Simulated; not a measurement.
**Cl$_{3}$GeHO···GeH$_{4}$: density, localisation and related maps**

The calculation's input:

```
crystal:
  periodic: [false, false, false]
  atoms:
    - { symbol: Ge, position_ang: [0.0, 0.0, 0.0] }
    - { symbol: Ge, position_ang: [0.0, 0.0, 2.75] }
    - { symbol: H, position_ang: [-1.3958, -0.4318, 3.2674] }
    - { symbol: H, position_ang: [1.0719, -0.9929, 3.2674] }
    - { symbol: H, position_ang: [0.324, 1.4247, 3.2674] }
    - { symbol: Cl, position_ang: [2.0935, 0.0, -0.7393] }
    - { symbol: Cl, position_ang: [-1.0456, 1.8115, -0.7393] }
    - { symbol: O, position_ang: [-0.8337, -1.4443, -0.5894] }
    - { symbol: H, position_ang: [-1.2883, -1.91, 0.183] }
    - { symbol: Cl, position_ang: [1.3216, 1.9931, 0.7946] }
    - { symbol: H, position_ang: [0.8497, 1.2813, 2.0735] }
basis:
  gaussian: { orbitals: def2-SVP }
hamiltonian:
  xc: pbe
relax:
  f_tol: 0.15
  max_steps: 25
  restrain:
    - { distance: [0, 9], at: 2.22, k: 30.0 }
    - { distance: [10, 1], at: 1.55, k: 30.0 }
    - { distance: [0, 1], at: 3.6, k: 30.0 }
    - { distance: [10, 9], at: 2.57, k: 30.0 }
output:
  orbitals: {}
```

Command:

```sh
dft run input.yaml --threads 4 --pin off --max-ram 5120MiB --backend cpu --events-out ev --progress --plain --runs-dir out
```

The fields are those of the run's last geometry, not of the input's.

Not at a stationary point (largest force 0.6 eV/Å).

Theory: RKS PBE/def2-SVP.

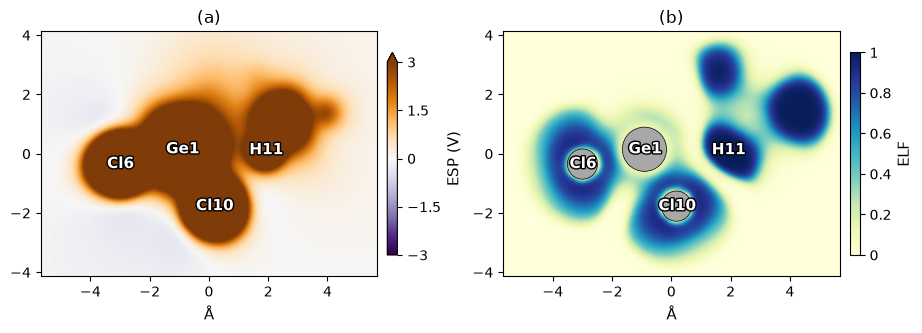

Figure 1. (a) molecular electrostatic potential; (b) ELF on the plane of atoms Cl6, Ge1 and Cl10. Grey discs cover the atomic cores in the ELF map.

Question: Interpret the plot.

Answer:
- The plane passes through Ge, Cl and H nuclei.
- Ge–Cl (2.15 Å): the ELF peaks at about 0.85 in the valence shell of Cl, 0.9 Å from its nucleus, and is about 0.65 at the midpoint.
- Ge–Cl (2.20 Å): the ELF peaks at about 0.80 in the valence shell of Cl, 0.9 Å from its nucleus, and is about 0.65 at the midpoint.
- The ELF also peaks beside Cl10 and Cl6, away from the bonds: lone-pair regions.
- Outside the dense part of the complex the potential is most negative (−0.3 V) near Cl10.

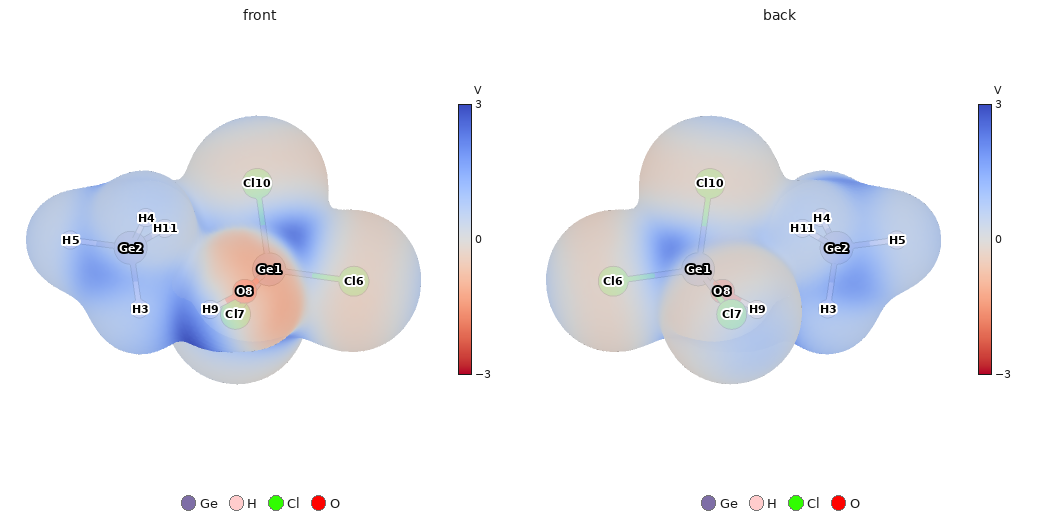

Figure 2. The molecular electrostatic potential painted on the density surface at 0.004 e/bohr³, seen from the front and from behind; red is negative and blue positive.

Question: Which sites attract a positive test charge, and which a negative one?

Answer: A positive charge is drawn to the negative regions and a negative charge to the positive ones. The most negative region (about −1.1 V, or −25 kcal/mol for a unit charge) lies over O8, the most positive (about +2.6 V, or +60 kcal/mol for a unit charge) over H9. Cl6 shows a σ-hole: about +0.5 V, or +12 kcal/mol for a unit charge at the tip opposite its bond, against about −0.2 V on its flanks. Cl7 shows a σ-hole: about +0.7 V, or +16 kcal/mol for a unit charge at the tip opposite its bond, against about 0.0 V on its flanks. Cl10 shows a σ-hole: about +0.6 V, or +14 kcal/mol for a unit charge at the tip opposite its bond, against about +0.1 V on its flanks. O8 is a likely acceptor of a hydrogen bond.

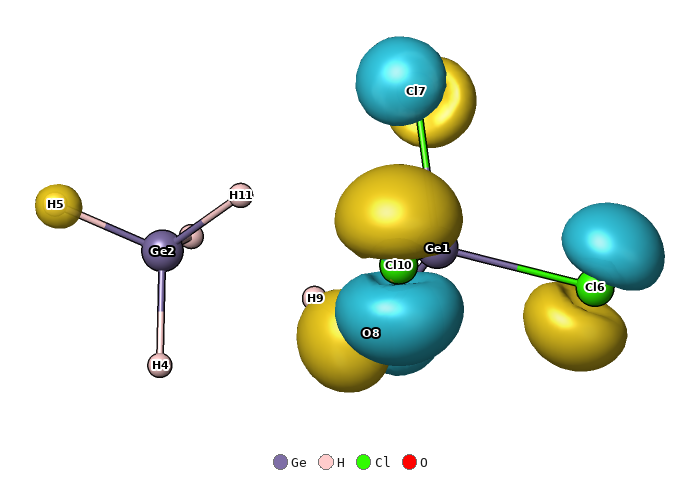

Figure 3. The HOMO−1 at ±0.15 Å⁻³ᐟ² (yellow and cyan are the two phases), seen from one side.

Question: What is the character of this orbital?

Answer: Its weight (Hirshfeld) is mainly on Cl10 (about 35 %), O8 (about 25 %), Cl6 (about 20 %) and Cl7 (about 10 %); largely a combination of lone pairs on Cl10, O8, Cl6 and Cl7. Its energy is −7.78 eV.

Timing: the PBE/def2-SVP relaxation behind this (11 atoms in its input) took 27 s of wall time on 4 threads of Intel Xeon 6975P-C (Granite Rapids), with a peak memory of 0.28 GiB. The host was shared, and the program was a development build.
